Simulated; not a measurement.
# WS2 (layered bulk) (P6_3/mmc): band gap by G0W0 on HSE06, part 2 of 2

How far does one-shot GW move the HSE06 gap of WS2 (layered bulk) (P6_3/mmc)?

HSE06, then G0W0 on it, plane waves, PAW. Known limits of the many-body steps: finite bands, screening cutoff and k mesh; no spin-orbit coupling in G0W0.

So far. Step 2 (HSE06 levels on the mesh and at listed points): Over mesh and listed points the gap is 1.201 eV, from k = Γ to k = (0.167, 0.167, 0.000). The least direct gap found is 2.447 eV, at k = (0.333, 0.333, 0.000).

In doubt: masses and optical values from hybrid runs of this build are listed as unsure (step 3), which bears on the screening that GW takes from such a start.

### Step 3. G0W0 on the 9×9×2 mesh

G0W0 replaces the xc potential by a self-energy built once from the orbitals of the start. Levels are corrected in the window of bands that the input names, at points of the mesh.

This step: G0W0 on HSE06, plane waves, PAW; PAW set soft_1.

input.yaml

```yaml
crystal:
  lattice:
    - [3.1149875803, 0.0, 0.0]
    - [-1.5574937902, 2.697658377, 0.0]
    - [0.0, 0.0, 11.7767699793]
  atoms:
    - { symbol: W, position: [0.3333333333, 0.6666666667, 0.25] }
    - { symbol: S, position: [0.6666666667, 0.3333333333, 0.3835053407] }
    - { symbol: S, position: [0.6666666667, 0.3333333333, 0.1164946593] }
    - { symbol: W, position: [0.6666666667, 0.3333333333, 0.75] }
    - { symbol: S, position: [0.3333333333, 0.6666666667, 0.8835053407] }
    - { symbol: S, position: [0.3333333333, 0.6666666667, 0.6164946593] }
kpoints:
  mp_grid: { grid: [9, 9, 2] }
hamiltonian:
  xc: hse06
  pseudopotentials: { kind: paw, paw: { folder: soft_1 } }
scf:
  occupations: { method: fixed }
gw:
  n_empty_bands: 191
  ecut_chi: 90
  qp_bands: [v2, c2]
  qp_kpoints: band_edges
  screening: { model: contour_deformation }
```

Run with:

```console
dft run input.yaml --threads 3 --pin off --max-ram 92160MiB --backend cuda --events-out ev --progress --plain --runs-dir out --devices 1 --max-vram 13GiB
```

Numbers of over 12 decimals in the logs are rounded to 6 here.

The log of the run:

```text
GPUs: using 1 of 1 available (devices: 1).
[...]
GPU FFT provider: cuFFT
GPU libraries: cuBLAS 13.8.2, cuFFT 12.4.0, cuSOLVER 12.3.4
Crystal: 6 atoms, lattice volume = 98.962 Å³
Basis set: ecut = 420 eV, 1923 PW (Γ)
Bands: 32, of which v1, the nominal top of the filled ones, is band 26 counted from 1 (25 counted from 0)
Symmetry: 24 space group operations
[...]
k-points: 24 of 162
[...]
GPU buffer pool allocated for 46080 grid points (all kernels)
[...]
SCF iter   1: F=—  HF=-24385.481040 eV  |F-HF|=—  |Δ(HF+E_count)|=         —  Δρ=4.41e-2  dr2=3.09e0  ethr=1.00e-1  ⟨swp⟩=3.9  Hψ=2350  notcnv=0
[...]
SCF iter   7: F=-24384.658579 eV  HF=-24384.658582 eV  |F-HF|=2.87e-6  |Δ(HF+E_count)|=   1.49e-5  Δρ=6.89e-5  dr2=4.80e-6  ethr=2.78e-7  ⟨swp⟩=4.0  Hψ=2254  notcnv=0
SCF 1 stopped early in 7 iterations: F = -24384.658579 eV  dr2 = 4.80e-6
[...]
GPU FFT provider: cuFFT
GPU libraries: cuBLAS 13.8.2, cuFFT 12.4.0, cuSOLVER 12.3.4
[...]
GPU buffer pool allocated for 46080 grid points (all kernels)
[...]
Frozen-core exchange: fock
SCF iter   1: F=—  HF=-24388.727769 eV  |F-HF|=—  |Δ(HF+E_count)|=         —  Δρ=6.90e-3  dr2=7.72e-2  ethr=9.23e-8  ⟨swp⟩=7.5  Hψ=4637  notcnv=0
[...]
SCF iter   5: F=-24388.719410 eV  HF=-24388.719418 eV  |F-HF|=7.83e-6  |Δ(HF+E_count)|=   4.44e-4  Δρ=1.49e-4  dr2=1.44e-5  ethr=1.27e-8  ⟨swp⟩=4.2  Hψ=3012  notcnv=0
SCF 2 stopped early in 5 iterations: F = -24388.719410 eV  dr2 = 1.44e-5
[...]
hybrid outer 1: dexx = +1.618e-2 eV, tail = 6.17e-5 eV
GPU FFT provider: cuFFT
GPU libraries: cuBLAS 13.8.2, cuFFT 12.4.0, cuSOLVER 12.3.4
GPU buffer pool allocated for 46080 grid points (all kernels)
[...]
Frozen-core exchange: fock
SCF iter   1: F=—  HF=-24388.719525 eV  |F-HF|=—  |Δ(HF+E_count)|=         —  Δρ=6.17e-5  dr2=2.03e-6  ethr=5.93e-7  ⟨swp⟩=3.0  Hψ=1754  notcnv=0
[...]
SCF iter   4: F=-24388.719526 eV  HF=-24388.719526 eV  |F-HF|=2.08e-8  |Δ(HF+E_count)|=   1.02e-6  Δρ=5.30e-6  dr2=3.88e-8  ethr=4.35e-11  ⟨swp⟩=4.9  Hψ=2941  notcnv=0
SCF 3 converged in 4 iterations: F = -24388.719526 eV  dr2 = 3.88e-8
[...]
NSCF: frozen V_eff on 24 k-points
Exchange-term sweep: 0 of 24 (spin, k) points
Exchange-term sweep: 2 of 24 (spin, k) points
Exchange-term sweep: 3 of 24 (spin, k) points
Exchange-term sweep: 4 of 24 (spin, k) points
Exchange-term sweep: 5 of 24 (spin, k) points
Exchange-term sweep: 6 of 24 (spin, k) points
Exchange-term sweep: 8 of 24 (spin, k) points
Exchange-term sweep: 9 of 24 (spin, k) points
Exchange-term sweep: 10 of 24 (spin, k) points
Exchange-term sweep: 11 of 24 (spin, k) points
Exchange-term sweep: 12 of 24 (spin, k) points
Exchange-term sweep: 14 of 24 (spin, k) points
Exchange-term sweep: 15 of 24 (spin, k) points
Exchange-term sweep: 16 of 24 (spin, k) points
Exchange-term sweep: 17 of 24 (spin, k) points
Exchange-term sweep: 18 of 24 (spin, k) points
Exchange-term sweep: 20 of 24 (spin, k) points
Exchange-term sweep: 21 of 24 (spin, k) points
Exchange-term sweep: 22 of 24 (spin, k) points
Exchange-term sweep: 23 of 24 (spin, k) points
Exchange-term sweep: 24 of 24 (spin, k) points
G₀W₀ screening: q 1/24
[... further progress lines ...]
[...]
Free energy (F): -24388.719526 eV
Frozen-core exchange: fock
[...]
Internal energy: -24388.719526 eV  (E = F + TS)
E sigma→0 (E₀):  -24388.719526 eV
Fermi energy:    12.783071 eV
[...]
--- Band table (eV; the first three rows and the last of 24) ---
  k-point 0: bands = [... 22 lower, 10.2326, 11.0736, 11.2064, 12.7831, 15.6003, 15.6003, 15.6945]
  k-point 1: bands = [... 22 lower, 10.1739, 10.1739, 12.4096, 12.4096, 15.6482, 15.6482, 15.6482]
  k-point 2: bands = [... 22 lower, 10.1310, 11.1100, 11.2589, 12.2213, 15.3102, 15.3656, 15.5596]
  k-point 23: bands = [... 22 lower, 8.9170, 8.9170, 11.8823, 11.8823, 14.5300, 14.5300, 15.8104]
  guard bands above this table: 3 of the run's 32 bands. The solve was not asked for them (output.publish_guard_bands: true or output.eigenvalues: true publishes all)
--- G₀W₀: contour deformation, 7 samples at zero and on the imaginary axis and 2 off it, 162 q-points, 191 empty bands' worth ---
  eigenvalues of the whole cell's RPA ε∞ on this k-mesh (on a slab, of 1 + 4πα/V) = 6.1567, 11.3984, 11.3984; static W/v taken at q = 0 is 0.106491
  bands read: the sum over 217 bands ends inside a degenerate multiplet in 12 slots, whose members it reads at an even weight; the widest, k=1: bands 215 to 218 (counted from 1) at 3/4 each
  gw.qp_kpoints: band_edges: 14 of 24 stored k-points solved, in 1 pass; an edge of the gap read off the rows below is read off those points alone
    valence top: of the k-points left out ik 11 came nearest to being solved in a further pass, in band 25 (counted from 1, as in the quasiparticle table): it holds the edge there only if its correction is more favourable than any solved in that band by at least 1.346 eV; those differ by 0.087 eV
    conduction bottom: of the k-points left out ik 19 came nearest to being solved in a further pass, in band 28 (counted from 1, as in the quasiparticle table): it holds the edge there only if its correction is more favourable than any solved in that band by at least 0.610 eV; those differ by 0.114 eV
    ik  band        ε_KS         Σx   Σc(E_QP)       V_xc       Z   E_QP_lin       E_QP  E_QP is
     0    25     11.2064   -19.0335     2.0408   -17.1898  0.7903    11.4031    11.4034  root
     0    26     12.7831   -19.5664     0.6424   -19.1494  0.7908    13.0082    13.0085  root
     0    27     15.6003   -13.8104    -3.7260   -17.7897  0.7806    15.8544    15.8536  root
     0    28     15.6003   -13.8104    -3.7260   -17.7897  0.7806    15.8544    15.8536  root
     1    25     12.4096   -19.3626     0.9284   -18.6558  0.7908    12.6310    12.6314  root
     1    26     12.4096   -19.3626     0.9284   -18.6558  0.7908    12.6310    12.6314  root
     1    27     15.6482   -13.7025    -3.9303   -17.9103  0.7870    15.9266    15.9257  root
     1    28     15.6482   -13.7025    -3.9303   -17.9103  0.7870    15.9266    15.9257  root
     2    25     11.2589   -19.0968     2.0340   -17.2670  0.7904    11.4628    11.4631  root
     2    26     12.2213   -19.3143     0.8519   -18.6931  0.7897    12.4516    12.4520  root
     2    27     15.3102   -13.6720    -3.7988   -17.7073  0.7844    15.5473    15.5467  root
     2    28     15.3656   -13.8176    -3.6950   -17.7702  0.7836    15.6239    15.6232  root
     3    25     12.0376   -19.3236     1.0603   -18.4950  0.7893    12.2689    12.2693  root
     3    26     12.0376   -19.3236     1.0603   -18.4950  0.7893    12.2689    12.2693  root
     3    27     15.4406   -13.7048    -3.8403   -17.7892  0.7843    15.6853    15.6846  root
     3    28     15.4406   -13.7048    -3.8403   -17.7892  0.7843    15.6853    15.6846  root
     4    25     10.8888   -19.0338     1.3388   -17.9592  0.7815    11.1523    11.1530  root
     4    26     11.0468   -19.0886     1.3038   -18.0417  0.7832    11.3030    11.3036  root
     4    27     14.5379   -13.2735    -3.6728   -17.1723  0.7940    14.7643    14.7639  root
     4    28     15.0497   -14.1654    -3.7511   -18.1846  0.7862    15.3186    15.3178  root
     6    25     10.2527   -19.7168     2.0722   -17.9256  0.7835    10.5328    10.5337  root
     6    26     10.6112   -18.9943     1.5104   -17.7552  0.7813    10.8816    10.8824  root
     6    27     14.8480   -13.6621    -3.8896   -17.7768  0.7906    15.0736    15.0731  root
     6    28     15.1775   -15.1412    -4.0484   -19.4666  0.7826    15.4554    15.4546  root
    10    25     11.0527   -19.1712     1.2909   -18.1461  0.7822    11.3177    11.3185  root
    10    26     11.3881   -19.1915     1.1622   -18.2779  0.7853    11.6361    11.6367  root
    10    27     14.4898   -13.2696    -3.5504   -17.0532  0.7939    14.7235    14.7231  root
    10    28     15.1773   -13.8600    -3.8221   -17.9359  0.7866    15.4318    15.4311  root
    12    25     10.7362   -19.4468     1.4805   -18.2465  0.7811    11.0156    11.0164  root
    12    26     10.8386   -19.4944     1.4173   -18.3626  0.7810    11.1233    11.1241  root
    12    27     14.1176   -13.1943    -3.5299   -16.9557  0.7977    14.3496    14.3491  root
    12    28     15.2360   -14.1899    -3.9782   -18.4230  0.7853    15.4918    15.4910  root
    13    25     10.8077   -19.4809     1.4544   -18.3080  0.7812    11.0884    11.0892  root
    13    26     10.8077   -19.4809     1.4544   -18.3080  0.7812    11.0884    11.0892  root
    13    27     14.6395   -13.6253    -3.7057   -17.5775  0.7937    14.8865    14.8860  root
    13    28     14.6395   -13.6253    -3.7057   -17.5775  0.7937    14.8865    14.8860  root
    18    25     10.9597   -19.1988     1.2855   -18.1751  0.7831    11.2209    11.2215  root
    18    26     11.0423   -19.3245     1.3099   -18.2803  0.7845    11.3074    11.3080  root
    18    27     14.2347   -13.3854    -3.5390   -17.1577  0.7981    14.4684    14.4680  root
    18    28     15.5435   -12.4258    -4.1889   -16.8279  0.7970    15.7570    15.7566  root
[...]
21    25     11.4607   -18.7528     0.9641   -18.0135  0.7896    11.6851    11.6855  root
    21    26     11.4607   -18.7528     0.9641   -18.0135  0.7896    11.6851    11.6855  root
    21    27     15.0311   -15.2693    -3.7536   -19.3044  0.7872    15.3135    15.3127  root
    21    28     15.0311   -15.2693    -3.7536   -19.3044  0.7872    15.3135    15.3127  root
    22    25     11.7275   -18.3986     0.7164   -17.8770  0.7922    11.9220    11.9223  root
    22    26     12.0918   -19.0306     0.6052   -18.6478  0.7923    12.3139    12.3143  root
    22    27     14.5299   -15.7450    -3.5403   -19.6120  0.7913    14.8575    14.8566  root
    22    28     14.5299   -15.7450    -3.5403   -19.6120  0.7913    14.8575    14.8566  root
    23    25     11.8823   -18.6060     0.6531   -18.1570  0.7924    12.0861    12.0864  root
    23    26     11.8823   -18.6060     0.6531   -18.1570  0.7924    12.0861    12.0864  root
    23    27     14.5300   -15.7503    -3.5405   -19.6176  0.7913    14.8577    14.8568  root
    23    28     14.5300   -15.7503    -3.5405   -19.6176  0.7913    14.8577    14.8568  root
```

It took 95 s on 1 × NVIDIA H100 80GB HBM3 (shared by 6 runs) with 3 threads of AMD EPYC 7R13 (Zen 3), shared host; peak memory 2.1 GiB.

This step gave:

```
bands summed                                    : 217
RPA ε∞ on this mesh (eigenvalues)               : 6.157, 11.40, 11.40
plane waves in the screening matrix             : 205
q-points in the mesh                            : 162
G0W0 gap over the corrected points              : 1.341 eV
k of the valence top                            : 0, 0, 0
k of the conduction bottom                      : 0.1111, 0.2222, 0
starting gap on the mesh                        : 1.335 eV
Z at the valence top                            : 0.7908
Z at the conduction bottom                      : 0.7977
least direct G0W0 gap over the corrected points : 2.542 eV
```

Over 14 of 24 irreducible mesh points the G0W0 gap is 1.341 eV, from k = Γ to k = (0.111, 0.222, 0.000). The HSE06 gap of this run on the mesh is 1.335 eV. The two states that bound the G0W0 gap lie that far apart at the start, so the correction of the gap is 1.341 − 1.335 = +0.006 eV. The start of this run differs from the step before in mesh (6×6×2 and 9×9×2).

Labels follow the order of the start: v1 is the top filled band, c1 the lowest empty one; levels that stay degenerate share a row, the window can cut a multiplet, doubted levels are not marked in this list, bands outside the window were not corrected, and the list may be a part of the corrected levels. Levels before and after the correction, in eV, zero at the valence-band top of each column:

|  | conduction bottom | valence top |
| --- | --- | --- |
| HSE06 | 1.33 | 0.00 |
| G0W0 | 1.34 | 0.00 |

|  | level | occupation | energy (eV) |
| --- | --- | --- | --- |
| HSE06 | Γ v2 | 2 | -1.577 |
| HSE06 | Γ v1 | 2 | 0.000 |
| HSE06 | Γ c1-c2 | 0 | 2.817 |
| HSE06 | (0.111 0.222 0) v2 | 2 | -2.047 |
| HSE06 | (0.111 0.222 0) v1 | 2 | -1.945 |
| HSE06 | (0.111 0.222 0) c1 | 0 | 1.335 |
| HSE06 | (0.111 0.222 0) c2 | 0 | 2.453 |
| G0W0 | Γ v2 | 2 | -1.605 |
| G0W0 | Γ v1 | 2 | 0.000 |
| G0W0 | Γ c1-c2 | 0 | 2.845 |
| G0W0 | (0.111 0.222 0) v2 | 2 | -1.992 |
| G0W0 | (0.111 0.222 0) v1 | 2 | -1.884 |
| G0W0 | (0.111 0.222 0) c1 | 0 | 1.341 |
| G0W0 | (0.111 0.222 0) c2 | 0 | 2.482 |

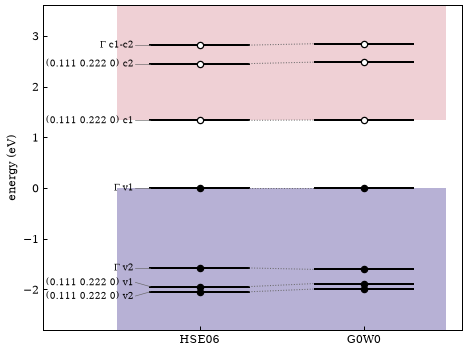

Levels before and after the correction. Shaded: valence and conduction bands. Filled marks are occupied levels, open marks empty ones.

The parts of the quasiparticle energy for the two states that bound the G0W0 gap, in eV on the run's own scale (QP = start + Σx + Σc − Vxc, with Σc at the quasiparticle energy):

| edge | k | band | start | Σx | Σc | Vxc | Z | QP |
| --- | --- | --- | --- | --- | --- | --- | --- | --- |
| valence top | Γ | 26 | 12.783 | −19.566 | 0.642 | −19.149 | 0.791 | 13.008 |
| conduction bottom | (0.111, 0.222, 0.000) | 27 | 14.118 | −13.194 | −3.530 | −16.956 | 0.798 | 14.349 |

For a hybrid start, Vxc holds its share of exact exchange.

### Step 4. Side by side

Each gap is the least one over the points named; times are wall times on shared hosts, not benchmarks. A G0W0 time includes the run's own self-consistent start. Runs with listed points see these and the mesh alone, so an edge that moves elsewhere is missed.

| level | mesh | files, cutoff | bands summed, screening | points | gap (eV) | valence top | conduction bottom | least direct gap (eV) | time |
| --- | --- | --- | --- | --- | --- | --- | --- | --- | --- |
| HSE06 | 6×6×2 | soft_1 PAW, 420 eV | - | mesh and listed points | 1.201 | Γ | (0.167, 0.167, 0.000) | 2.447 | 16 s |
| G0W0@HSE06 | 9×9×2 | soft_1 PAW, 420 eV | 217, 90 eV | 14 of 24 irreducible mesh points | 1.341 | Γ | (0.111, 0.222, 0.000) | 2.542 | 95 s |

### Step 5. Summary of results

```
HSE06 gap over mesh and listed points                : 1.201 eV, from k = Γ to k = (0.167, 0.167, 0.000)
G0W0@HSE06 gap over 14 of 24 irreducible mesh points : 1.341 eV, from k = Γ to k = (0.111, 0.222, 0.000)
GW settings                                          : 9×9×2 mesh, 191 empty bands, screening to 90 eV, PAW set soft_1 files
known limits                                         : finite bands, screening cutoff and k mesh; no spin-orbit coupling in G0W0
```

What this shows: Over 14 of 24 irreducible mesh points the G0W0 gap is 1.341 eV, from k = Γ to k = (0.111, 0.222, 0.000). The HSE06 gap of this run on the mesh is 1.335 eV. The two states that bound the G0W0 gap lie that far apart at the start, so the correction of the gap is 1.341 − 1.335 = +0.006 eV. The valence state moves by 13.008 − 12.783 = +0.225 eV and the conduction state by 14.349 − 14.118 = +0.231 eV, on the run's own scale; how far single levels stand from their limit in bands is not shown. Over mesh and listed points, HSE06 puts the conduction bottom at k = (0.167, 0.167, 0.000), where no G0W0 correction was computed. The G0W0 gap over the whole zone is therefore not known from this run; at its settings it can only be equal to or under the 1.341 eV found, and no correction is carried over from another point. For the start itself the gap is 1.201 eV over mesh and listed points and 1.335 eV on the mesh of the G0W0 run, in runs that differ in mesh (6×6×2 and 9×9×2). No second run with other bands and screening cutoff is shown, so the distance to the basis limit is not known. On another start, G0W0@PBEsol runs of this series (9×9×2 mesh, soft_1 PAW; not shown as steps) give 1.095 eV with 130 bands and 60 eV and 1.197 eV with 438 bands and 150 eV. G0W0 on other starts in this series, not shown as steps and not all at these settings: 1.095 eV on PBEsol (9×9×2, soft_1 PAW, 130 bands, 60 eV). Two runs of this series at another level, not shown as steps, test spin-orbit coupling. PBEsol+SOC against PBEsol: 0.624 − 0.661 = −0.037 eV, with the same mesh, set of files (read in its fully relativistic form for the spin-orbit run) and cutoff, and both edges at the same k points. The spin-orbit run sees mesh and listed points alone, so its gap is an upper bound: the coupling can move an edge off these points, and the change over the zone, its sign included where it is small, is not known. What spin-orbit coupling does to the G0W0 levels was not computed, so no sum with the G0W0 gap is formed. The G0W0 runs are scalar-relativistic. No pair of G0W0 runs that differ in the mesh alone is shown (9×9×2 is a supercell whose nearest images lie 24 Å apart), so the error from the mesh is not known here. G0W0 is shown with one set of atomic data (soft_1 PAW), so the error from the files is not known here.

[Paths, hosts, dates, memory and timing lines, banners, echoed tables and standing remarks are left out of the program output.]

[Logs are printed without paths, hosts, clocks, repeated set-up lines and the standing remarks that a program may print on its own settings, such as how far it seeks lower states.]

[Runs of the session that timed out or met a known fault of the program may be left out.]

[Cells called generated may have been cut or substituted from an entry of the Crystallography Open Database or the Materials Project.]

[Hosts, paths, dates, database ids (printed as entryN), source tags and the programs' standing remarks are cut or masked in the printed files.]

[Where an RPA ε∞ is given, it is that of the G0W0 mesh and is not shown converged in it. Names of k-points follow the symmetry that the program found, which can be lower than the space group named. Band edges on a path are those of the sampled points; other points can move an edge, and change direct to indirect where valleys lie close.]

[Hybrid gaps are those of their k-mesh and are not shown converged in it.]
